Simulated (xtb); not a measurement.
**Energy and gradient calculation of C$_{2}$H$_{6}$FNSi**

- system: C$_{2}$H$_{6}$FNSi, multiplicity 3, SMILES C=NC[SiH2]F
- method: GFN0-xTB (xtb 6.7.1)

The geometry is that of the parent species in another charge or spin state. The geometry comes from this level: GFN2-xTB.

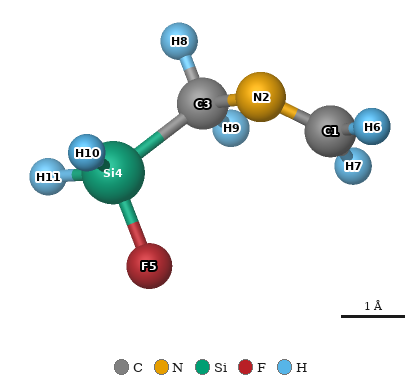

Fig. 1: The structure as given in the input (ball-and-stick view, seen at a tilt; atoms are numbered from 1 in the order of the input). Bond lengths as drawn: C–H 1.08 to 1.10 Å, C–N 1.25 to 1.42 Å, C–Si 1.91 Å, F–Si 1.61 Å and H–Si 1.45 to 1.46 Å.

The input (coord):
```
$coord angs
    -1.1634900     1.1119900     1.1561400  C
    -0.0095600     0.6456100     1.0198800  N
     0.1919000    -0.6482500     0.4607300  C
     0.9860200    -0.4199500    -1.2625400  Si
    -0.1630200     0.1766000    -2.2218400  F
    -1.2723000     2.1091700     1.5555900  H
    -2.0828400     0.5725700     0.8999300  H
     0.8899000    -1.1821000     1.1077400  H
    -0.7375300    -1.2358300     0.3890600  H
     2.0379200     0.5779200    -1.2525900  H
     1.3230100    -1.7077200    -1.8520900  H
$end
```

File input.inp:
```
$chrg 0
$spin 2
$end
```

Launch command:
```bash
xtb coord --gfn 0 --json --input input.inp --grad > out.txt
```

The program's output:
```
* xtb version 6.7.1
   ID    Z sym.   atoms
    1    6 C      1, 3
    2    7 N      2
    3   14 Si     4
    4    9 F      5
    5    1 H      6-11

           -------------------------------------------------
          |                Calculation Setup                |
           -------------------------------------------------

          program call               : xtb coord --gfn 0 --json --input input.inp --grad
          coordinate file            : coord
          omp threads                :                     1

           -------------------------------------------------
          |                 G F N 0 - x T B                 |
           -------------------------------------------------

      * Hamiltonian:
        H0-scaling (s, p, d)           2.000000    2.486800    2.270000
        zeta-weighting                 1.000000
      * Dispersion:
        s8                             2.850000
        a1                             0.800000
        a2                             4.600000
        s9                             0.000000
      * Repulsion:
        kExp                           1.500000
        rExp                           1.000000
      * Coulomb:
        alpha                          0.000000
        third order                    atomic
        anisotropic                    false
      * Polar bond correction:
        rad-shift                      0.053700
        strength                      -0.012900
        en-exp                         3.484700
        en-scale                       0.509700

          ...................................................
          :                      SETUP                      :
          :.................................................:
          :  # basis functions                  38          :
          :  # atomic orbitals                  37          :
          :  # shells                           23          :
          :  # electrons                        30          :
          :  electronic temp.          300.0000000     K    :
          :  accuracy                    1.0000000          :
          :  -> integral cutoff          0.2500000E+02      :
          :  -> integral neglect         0.1000000E-07      :
          ...................................................
  Checking positiv definite overlap ...  done.

         #    Occupation            Energy/Eh            Energy/eV
      -------------------------------------------------------------
         1        2.0000           -0.8223189             -22.3764
       ...           ...                  ...                  ...
        10        2.0000           -0.4787961             -13.0287
        11        2.0000           -0.4516811             -12.2909
        12        2.0000           -0.4466100             -12.1529
        13        2.0000           -0.4427098             -12.0467
        14        1.9989           -0.4393193             -11.9545
        15        1.0011           -0.4263696             -11.6021
        16        1.0000           -0.2810825              -7.6486 (HOMO)
        17                         -0.2218798              -6.0377 (LUMO)
        18                         -0.2043680              -5.5611
        19                         -0.2001277              -5.4458
        20                         -0.1381268              -3.7586
        21                         -0.1279048              -3.4805
       ...                                ...                  ...
        37                          0.8603421              23.4111
      -------------------------------------------------------------
                  HL-Gap            0.0592027 Eh            1.6110 eV
             Fermi-level            0.0000000 Eh            0.0000 eV

 EHT (total)                   0 d,  0 h,  0 min,  0.002 sec
 EHT setup                      ...        0 min,  0.000 sec (  2.710%)
 Coordination number            ...        0 min,  0.000 sec (  1.127%)
 EEQ model density              ...        0 min,  0.000 sec (  1.185%)
 D4 Dispersion                  ...        0 min,  0.000 sec (  3.660%)
 Integral evaluation            ...        0 min,  0.001 sec ( 27.593%)
 Cholesky factorization         ...        0 min,  0.000 sec (  1.368%)
 Zeroth order Hamiltonian       ...        0 min,  0.000 sec ( 15.751%)
 Gradient calculation           ...        0 min,  0.001 sec ( 41.279%)

         :::::::::::::::::::::::::::::::::::::::::::::::::::::
         ::                     SUMMARY                     ::
         :::::::::::::::::::::::::::::::::::::::::::::::::::::
         :: total energy             -16.074101654862 Eh    ::
         :: gradient norm              0.261053038208 Eh/a0 ::
         :: HOMO-LUMO gap              1.610986650873 eV    ::
         ::.................................................::
         :: H0 energy                -16.117796537835 Eh    ::
         :: repulsion energy           0.187945507043 Eh    ::
         :: electrostat energy        -0.118212173946 Eh    ::
         :: -> Gsolv                   0.000000000000 Eh    ::
         ::    -> Gsasa                0.000000000000 Eh    ::
         ::    -> Gshift               0.000000000000 Eh    ::
         :: dispersion energy         -0.002729779404 Eh    ::
         :: short-range corr.         -0.023308670720 Eh    ::
         :: add. restraining           0.000000000000 Eh    ::
         :: total charge               0.000000000000 e     ::
         :::::::::::::::::::::::::::::::::::::::::::::::::::::

           -------------------------------------------------
          |                Property Printout                |
           -------------------------------------------------

    * Orbital Energies and Occupations

         #    Occupation            Energy/Eh            Energy/eV
      -------------------------------------------------------------
         1        2.0000           -0.8223189             -22.3764
       ...           ...                  ...                  ...
         4        2.0000           -0.6022359             -16.3877
         5        2.0000           -0.5734537             -15.6045
         6        2.0000           -0.5578985             -15.1812
         7        2.0000           -0.5455160             -14.8442
         8        2.0000           -0.5163565             -14.0508
         9        2.0000           -0.4909024             -13.3581
        10        2.0000           -0.4787961             -13.0287
        11        2.0000           -0.4516811             -12.2909
        12        2.0000           -0.4466100             -12.1529
        13        2.0000           -0.4427098             -12.0467
        14        1.9989           -0.4393193             -11.9545
        15        1.0011           -0.4263696             -11.6021
        16        1.0000           -0.2810825              -7.6486 (HOMO)
        17                         -0.2218798              -6.0377 (LUMO)
        18                         -0.2043680              -5.5611
        19                         -0.2001277              -5.4458
        20                         -0.1381268              -3.7586
        21                         -0.1279048              -3.4805
        22                         -0.1102689              -3.0006
        23                         -0.0981017              -2.6695
        24                         -0.0795918              -2.1658
        25                         -0.0735540              -2.0015
        26                         -0.0577498              -1.5715
        27                         -0.0018148              -0.0494
       ...                                ...                  ...
        37                          0.8603421              23.4111
      -------------------------------------------------------------
                  HL-Gap            0.0592027 Eh            1.6110 eV
             Fermi-level            0.0000000 Eh            0.0000 eV

     #   Z          covCN         q      C6AA      α(0)
     1   6 C        2.800     0.183    25.417     8.233
     2   7 N        1.855    -0.665    39.849     9.391
     3   6 C        3.669    -0.001    23.283     6.995
     4  14 Si       3.456     0.566   139.598    22.197
     5   9 F        0.705    -0.281    12.165     4.019
     6   1 H        0.926     0.095     1.834     2.118
     7   1 H        0.924     0.064     2.157     2.297
     8   1 H        0.924     0.100     1.789     2.092
     9   1 H        0.923     0.079     1.989     2.206
    10   1 H        0.922    -0.050     4.102     3.167
    11   1 H        0.920    -0.089     5.204     3.568

 Mol. C6AA /au·bohr⁶  :       1679.943262
 Mol. C8AA /au·bohr⁸  :      52554.874225
 Mol. α(0) /au        :         66.281716

Wiberg/Mayer (AO) data.
largest (>0.10) Wiberg bond orders for each atom

 ---------------------------------------------------------------------------
     #   Z sym  total        # sym  WBO       # sym  WBO       # sym  WBO
 ---------------------------------------------------------------------------
     1   6 C    3.397 --     2 N    1.312     6 H    0.973     7 H    0.959
     2   7 N    2.651 --     1 C    1.312     3 C    1.133     4 Si   0.112
     3   6 C    3.791 --     2 N    1.133     8 H    0.943     9 H    0.937
                             4 Si   0.590
     4  14 Si   3.706 --     5 F    1.123    10 H    0.885    11 H    0.883
                             3 C    0.590     2 N    0.112
     5   9 F    1.300 --     4 Si   1.123
     6   1 H    1.006 --     1 C    0.973
     7   1 H    0.981 --     1 C    0.959
     8   1 H    1.006 --     3 C    0.943
     9   1 H    0.978 --     3 C    0.937
    10   1 H    0.932 --     4 Si   0.885
    11   1 H    0.929 --     4 Si   0.883
 ---------------------------------------------------------------------------

Topologies differ in total number of bonds
Writing topology from bond orders to xtbtopo.mol

 dipole moment from electron density (au)
     X       Y       Z
   1.1808  -2.3014  -1.7328  total (Debye):    7.914

           -------------------------------------------------
          | TOTAL ENERGY              -16.074101654862 Eh   |
          | GRADIENT NORM               0.261053038208 Eh/α |
          | HOMO-LUMO GAP               1.610986650873 eV   |
           -------------------------------------------------

------------------------------------------------------------------------
------------------------------------------------------------------------
 total:
 *  cpu-time:     0 d,  0 h,  0 min,  0.011 sec
 * ratio c/w:     0.993 speedup
 SCF:
 *  cpu-time:     0 d,  0 h,  0 min,  0.003 sec
 * ratio c/w:     1.000 speedup
```

Key numbers:

| quantity | value |
| --- | --- |
| outcome | converged |
| electrons treated | 30 |
| total energy | −16.074102 hartree |
| dispersion energy | −0.002730 hartree |
| basis functions | 38 |
| largest force | 9.591 eV/Å |
| dipole moment | 7.91 D |
| hardware | 1 thread of Intel Xeon @ 2.90GHz (Ice Lake), 64 GiB of memory available, shared host |
| peak memory | 0.07 GiB |
